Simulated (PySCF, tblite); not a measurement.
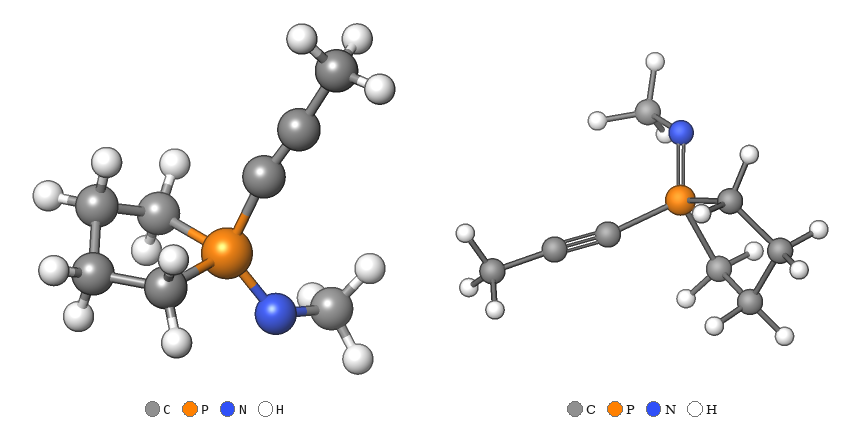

The same structure drawn twice, from different directions.

The computed structure is the end point of a GFN2-xTB optimisation. A GFN2-xTB frequency run at this geometry shows a minimum.

Description:

Formula C8H14NP. As SMILES it reads `CC#CP1(=NC)CCCC1`. Independent rings (smallest set): 1 of 5 members. Among its groups: alkyne. This geometry has C1 symmetry. Coordination, clear cases only: 6 C tetrahedral; 1 C linear; 1 N bent.

More results for the same structure follow; atom numbers are the same in all pictures, views and colours differ.

## Electronic properties

A GFN2-xTB frequency run at this geometry shows a minimum. Level of theory: PBE0/pcSseg-1, gas phase (PySCF 2.14.0).

Question: Give the dipole moment at this level.

Answer: 3.65 D.

Question: What is the HOMO energy (Kohn–Sham orbital)?

Answer: −5.72 eV.

Question: Estimate the LUMO energy (Kohn–Sham orbital).

Answer: 0.12 eV.

## Ring current

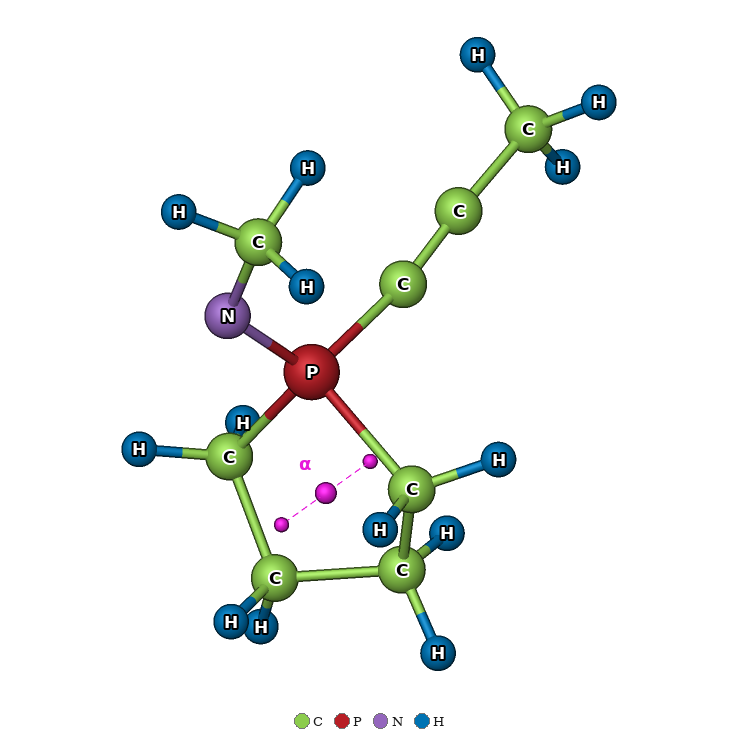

The small points mark where nucleus-independent chemical shifts (NICS) were computed: at the centre of each lettered ring and 1 Å above and below it. A GFN2-xTB frequency run at this geometry shows a minimum. Properties computed with GIAO PBE0/pcSseg-1 NMR shielding, non-relativistic, gas phase (PySCF 2.14.0).

Give NICS(0), NICS(1) and the out-of-plane component NICS(1)zz for each ring (means of the two sides).

```json
{"ring": "α", "members": "C4P", "NICS(0)": "−5.0", "NICS(1)": "−4.0", "NICS(1)zz": "−2.5"}
```

Values in ppm.

Question: What do the values say about the ring currents?

Answer: Ring α: weak, as in a non-aromatic ring. NICS is one index among several.

## Quadrupole coupling

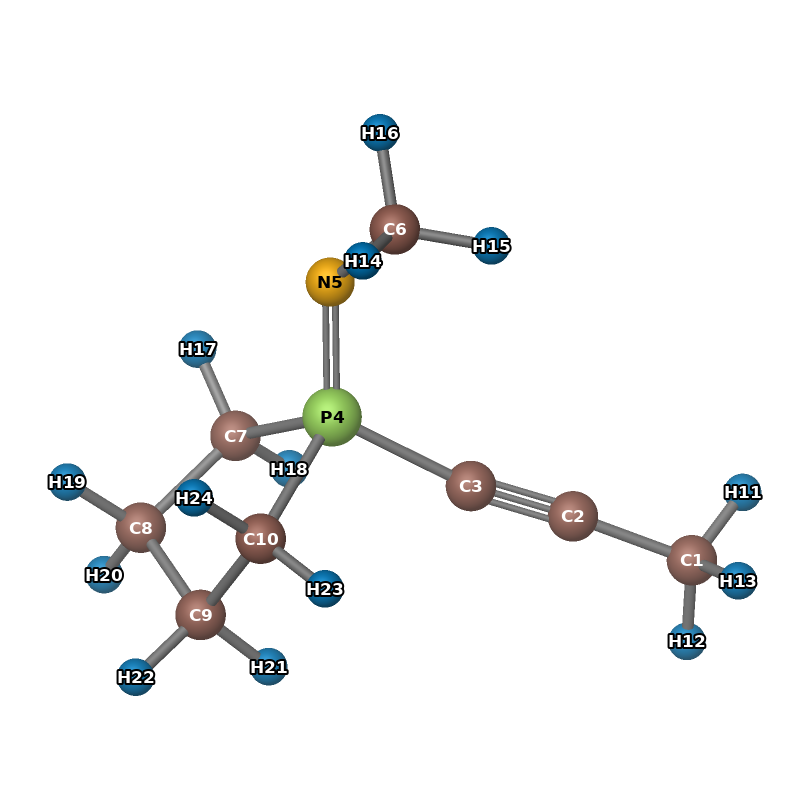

A GFN2-xTB frequency run at this geometry shows a minimum. Electric field gradients from the ground-state density, PBE0/pcSseg-1 (PySCF 2.14.0), non-relativistic apart from any core potentials.

Give the largest field-gradient component, the quadrupole coupling constant and the asymmetry for 14N at N5 (Q = 20.44 mb).

```json
{"atom": "N5", "V_zz (a.u.)": "0.791", "e²qQ/h (MHz)": "3.80", "η": "0.55"}
```

## NMR shielding

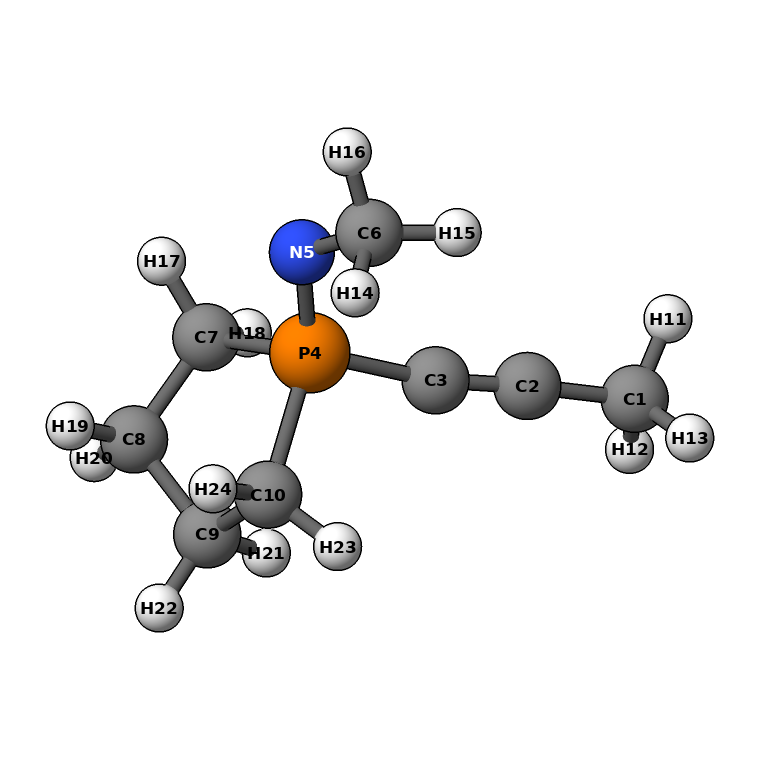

A GFN2-xTB frequency run at this geometry shows a minimum. Method: GIAO PBE0/pcSseg-1 NMR shielding, non-relativistic, gas phase (PySCF 2.14.0). Principal shieldings σ11 ≤ σ22 ≤ σ33, span Ω = σ33 − σ11, skew κ = 3(σiso − σ22)/Ω.

Give the shielding tensors of the N atoms.

```tsv
atom	σ11	σ22	σ33	σiso	Ω	κ
N5	100.6	226.4	258.1	195.0	157.5	−0.60
```

Shieldings and span in ppm.

The geometry is semi-empirical. Around P such bond lengths and angles can be off by a tenth of an ångström or more and by several degrees, and values that hang on the shape move with them.

One of the runs behind this, the PBE0/pcSseg-1 NMR shielding run (24 atoms in its input), took 75 s on one thread (processor not recorded).
